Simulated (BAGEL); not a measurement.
# doublet [CO2]+ at 5 levels

Aim: a comparison of 5 runs (UHF/STO-3G, ROHF/6-31G*, UHF/6-31G*, ROHF/cc-pVTZ, FCI/STO-3G) of doublet [CO2]+. 

The results are computed with BAGEL 1.2.2.

## 1. The system as given

[CO2]+: 3 atoms, total charge +1, spin state doublet. As SMILES of the parent species, `O=C=O`. Geometry: relaxed at GFN2-xTB. That shape belongs to the parent species and isn't relaxed for this state.

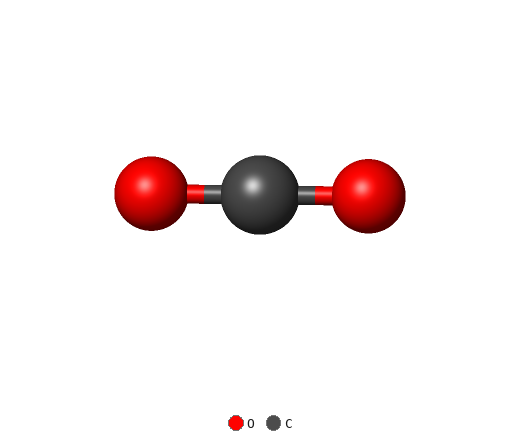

The structure, seen from a chosen angle (oxygen red, carbon dark grey).

## 2. The energy at UHF/STO-3G (density fitting with qzvpp-jkfit) (run 1)

hf.json

```json
{ "bagel": [

{
  "title": "molecule",
  "basis": "sto-3g",
  "df_basis": "qzvpp-jkfit",
  "angstrom": true,
  "geometry": [
    { "atom": "O", "xyz": [       0.367370,      -1.079490,       0.087210 ] },
    { "atom": "C", "xyz": [       0.000170,       0.000090,       0.000100 ] },
    { "atom": "O", "xyz": [      -0.367540,       1.079400,      -0.087300 ] }
  ]
},

{
  "title": "uhf",
  "charge": 1,
  "nopen": 1
},

{
  "title": "print",
  "file": "orbitals.molden",
  "orbitals": true
}

]}
```

Started as:

```
$ BAGEL_NUM_THREADS=1 BAGEL hf.json > hf.out
```

Standard output:

```text
* using 1 threads per process

  ===============================================================
  ===============================================================

  *** Geometry ***

  { "atom" : "O", "xyz" : [      0.694229,     -2.039940,      0.164803 ] },
  { "atom" : "C", "xyz" : [      0.000321,      0.000170,      0.000189 ] },
  { "atom" : "O", "xyz" : [     -0.694550,      2.039770,     -0.164973 ] },

  Number of auxiliary basis functions:      229

  Since a DF basis is specified, we compute 2- and 3-index integrals:
    o Being stored without compression. Storage requirement is 0.000 GB

  Number of basis functions:       15
  Number of electrons      :       22

    * METHOD: MOLECULE                             0.03

  *** Open-shell HF ***

  === Nuclear Repulsion ===
    59.2289582341

      * DIIS with orbital gradients will be used.

  === UHF iteration (sto-3g) ===
      0       -184.58339717          0.07843622           0.00
      1       -184.68259739          0.03631227           0.00
      2       -184.70589321          0.01582405           0.00
      3       -184.71195707          0.00245649           0.00
      4       -184.71526465          0.00028041           0.00
      5       -184.71570174          0.00004196           0.00
      6       -184.71580824          0.00001569           0.00
      7       -184.71583065          0.00001109           0.00
      8       -184.71584158          0.00000743           0.00
      9       -184.71584905          0.00000191           0.00
     10       -184.71584913          0.00000045           0.00
     11       -184.71584916          0.00000018           0.00
     12       -184.71584916          0.00000008           0.00
     13       -184.71584916          0.00000004           0.00
     14       -184.71584916          0.00000002           0.00
     15       -184.71584916          0.00000001           0.00
    * SCF iteration converged.

    * S^2 (UHF) is 0.9489

    * Permanent dipole moment:
           (   -0.000266,    -0.000077,    -0.000145) a.u.

    * METHOD: UHF                                  0.06

    * METHOD: PRINT                                0.00

  ===============================================================
```

It took 0.26 s on 1 thread of Arm Neoverse V2, shared host.

## 3. The energy at ROHF/6-31G(d) (density fitting with qzvpp-jkfit, spherical functions) (run 2)

calc.json

```json
{ "bagel" : [

{
  "title" : "molecule",
  "basis" : "6-31gs.json",
  "df_basis" : "qzvpp-jkfit",
  "angstrom" : true,
  "geometry" : [
    { "atom" : "O", "xyz" : [       0.367370,      -1.079490,       0.087210 ] },
    { "atom" : "C", "xyz" : [       0.000170,       0.000090,       0.000100 ] },
    { "atom" : "O", "xyz" : [      -0.367540,       1.079400,      -0.087300 ] }
  ]
},

{
  "title" : "rohf",
  "charge" : 1,
  "nopen" : 1
},

{
  "title" : "print",
  "file" : "orbitals.molden",
  "orbitals" : true
}

]}
```

The basis set 6-31G* is read from a file made from the Basis Set Exchange's data (not shown).

Started as:

```
$ BAGEL_NUM_THREADS=1 BAGEL calc.json > calc.out
```

Standard output:

```text
* using 1 threads per process

  ===============================================================
  ===============================================================

  *** Geometry ***

  { "atom" : "O", "xyz" : [      0.694229,     -2.039940,      0.164803 ] },
  { "atom" : "C", "xyz" : [      0.000321,      0.000170,      0.000189 ] },
  { "atom" : "O", "xyz" : [     -0.694550,      2.039770,     -0.164973 ] },

  Number of auxiliary basis functions:      229

  Since a DF basis is specified, we compute 2- and 3-index integrals:
    o Being stored without compression. Storage requirement is 0.003 GB

  Number of basis functions:       42
  Number of electrons      :       22

    * METHOD: MOLECULE                             0.04

  *** Open-shell HF ***

  === Nuclear Repulsion ===
    59.2289582341

      * DIIS with orbital gradients will be used.

  === ROHF iteration (6-31gs.json) ===
      0       -187.01700991          0.06669361           0.01
      1       -187.10076046          0.04066958           0.01
      2       -187.11973195          0.02597633           0.01
      3       -187.13714623          0.00203860           0.01
      4       -187.13698351          0.00051490           0.01
      5       -187.13695853          0.00014741           0.01
      6       -187.13694796          0.00003284           0.01
      7       -187.13694195          0.00002607           0.01
      8       -187.13694184          0.00001388           0.01
      9       -187.13694179          0.00001318           0.01
     10       -187.13694178          0.00001340           0.01
     11       -187.13694172          0.00001382           0.01
     12       -187.13694185          0.00001212           0.01
     13       -187.13694159          0.00000627           0.01
     14       -187.13694163          0.00000623           0.01
     15       -187.13694160          0.00000303           0.01
     16       -187.13694161          0.00000122           0.01
     17       -187.13694163          0.00000039           0.01
     18       -187.13694163          0.00000020           0.01
     19       -187.13694162          0.00000014           0.01
     20       -187.13694162          0.00000013           0.01
     21       -187.13694162          0.00000013           0.01
     22       -187.13694162          0.00000012           0.01
     23       -187.13694162          0.00000008           0.01
     24       -187.13694162          0.00000003           0.01
     25       -187.13694162          0.00000002           0.01
     26       -187.13694162          0.00000001           0.01
    * SCF iteration converged.

    * S^2 (ROHF) is 0.7500

    * Permanent dipole moment:
           (   -0.000247,    -0.000535,    -0.000179) a.u.

    * METHOD: ROHF                                 0.30

    * METHOD: PRINT                                0.00

  ===============================================================
```

It took 0.5 s on 1 thread of Arm Neoverse V2, shared host.

Runs 3 to 4 aren't shown in full; the table further down has their settings and results.

## 4. The energy at FCI/STO-3G (density fitting with qzvpp-jkfit) (run 5)

fci.json

```json
{ "bagel" : [

{
  "title" : "molecule",
  "basis" : "sto-3g",
  "df_basis" : "qzvpp-jkfit",
  "angstrom" : "true",
  "geometry" : [
    { "atom" : "O", "xyz" : [       0.367370,      -1.079490,       0.087210 ] },
    { "atom" : "C", "xyz" : [       0.000170,       0.000090,       0.000100 ] },
    { "atom" : "O", "xyz" : [      -0.367540,       1.079400,      -0.087300 ] }
  ]
},

{
  "title" : "hf",
  "charge" : 2
},

{
  "title" : "fci",
  "nstate" : 1,
  "charge" : 1,
  "ncore" : 3,
  "nspin" : 1
}

]}
```

Started as:

```
$ BAGEL_NUM_THREADS=1 BAGEL fci.json > fci.out
```

Standard output:

```text
* using 1 threads per process

  ===============================================================
  ===============================================================

  *** Geometry ***

  { "atom" : "O", "xyz" : [      0.694229,     -2.039940,      0.164803 ] },
  { "atom" : "C", "xyz" : [      0.000321,      0.000170,      0.000189 ] },
  { "atom" : "O", "xyz" : [     -0.694550,      2.039770,     -0.164973 ] },

  Number of auxiliary basis functions:      229

  Since a DF basis is specified, we compute 2- and 3-index integrals:
    o Being stored without compression. Storage requirement is 0.000 GB

  Number of basis functions:       15
  Number of electrons      :       22

    * METHOD: MOLECULE                             0.03

  *** RHF ***

  === Nuclear Repulsion ===
    59.2289582341

      * DIIS with orbital gradients will be used.

  === RHF iteration (sto-3g) ===
      0       -183.67231014          0.03483222           0.00
      1       -183.75118640          0.01517312           0.00
      2       -183.76404337          0.00509501           0.00
      3       -183.76680506          0.00113441           0.00
      4       -183.76697159          0.00008005           0.00
      5       -183.76697216          0.00002961           0.00
[... 5 lines of this table left out ...]
     11       -183.76697224          0.00000001           0.00
     12       -183.76697224          0.00000001           0.00
    * SCF iteration converged.

    * Permanent dipole moment:
           (   -0.000374,     0.000134,    -0.000181) a.u.

    * METHOD: HF                                   0.04

  ---------------------------
        FCI calculation
  ---------------------------

  Performs exactly the same way as Knowles & Handy 1984 CPL

  o alpha-beta strings
      length:          1287
  o size of the space
      determinant space:  392040
      spin-adapted space: 188760

  o single displacement lists (alpha)
      length:         19800
  o single displacement lists (beta)
      length:         33264

     guess   0:   closed 1111111.....         open .......1....

  === FCI iteration ===

      0  0      -184.66080649     1.04e-03      0.56
      1  0      -184.85259132     5.19e-04      0.56
      2  0      -184.88865275     2.64e-04      0.56
      3  0      -184.89697703     1.18e-04      0.56
      4  0      -184.89856162     6.35e-05      0.57
      5  0      -184.89891644     2.92e-05      0.57
[... 12 lines of this table left out ...]
     18  0      -184.89901387     8.91e-10      0.57
     19  0      -184.89901387     5.52e-10      0.58
    ** throwing out 1 trial vectors **
     20  0      -184.89901387     3.32e-10      0.59
    ** throwing out 1 trial vectors **
     21  0      -184.89901387     2.30e-10      0.58
    ** throwing out 1 trial vectors **
     22  0      -184.89901387     1.55e-10      0.59
    ** throwing out 1 trial vectors **
     23  0 *    -184.89901387     9.22e-11      0.53

     * ci vector, state   0, <S^2> = 0.7500
       2222222a....    -0.9099685871
       22222a2b.a..     0.1415438377
       222a222ab...     0.1398516281
       22222b2a.a..     0.1271039491
       222b222aa...    -0.1109070056
       22222ab2a...    -0.1014537355
       222222.a2...    -0.0860001109
       22222.2a.2..    -0.0856627142
       22222aa2b...    -0.0807935851
       222222a.ba..     0.0638180553
       222a2b2aba..    -0.0622433980
       222b2a2aab..    -0.0507723407

    * METHOD: FCI                                 13.93

  ===============================================================
```

Run time: 14 s. Hardware: 1 thread of Arm Neoverse V2, shared host; peak memory 0.64 GiB.

## 5. Overview of the runs

| run | level | start charge | start multiplicity | energy (Eh) | ⟨S²⟩ | wall time |
| --- | --- | --- | --- | --- | --- | --- |
| 1 | UHF/STO-3G (density fitting with qzvpp-jkfit) | – | – | -184.715849 | 0.949 | 0.26 s |
| 2 | ROHF/6-31G* (density fitting with qzvpp-jkfit, spherical functions) | – | – | -187.136942 | 0.750 | 0.5 s |
| 3 | UHF/6-31G* (density fitting with qzvpp-jkfit, spherical functions) | – | – | -187.173933 | 0.934 | 0.42 s |
| 4 | ROHF/cc-pVTZ (density fitting with qzvpp-jkfit) | – | – | -187.213588 | 0.750 | 1.1 s |
| 5 | FCI/STO-3G (density fitting with qzvpp-jkfit) | 2 | 1 | -184.899014 | – | 14 s |

## 6. Outcome

| quantity | value |
| --- | --- |
| run 5: total energy | -184.89901 Eh |

**Reading.** Against full CI in this basis: UHF +183.2 mEh. In runs 1, 5 the basis is minimal, so the values are rough. Spin contamination of the reference: run 1 ⟨S²⟩ = 0.95, run 3 ⟨S²⟩ = 0.93. All runs together took 17 s, the longest 14 s.
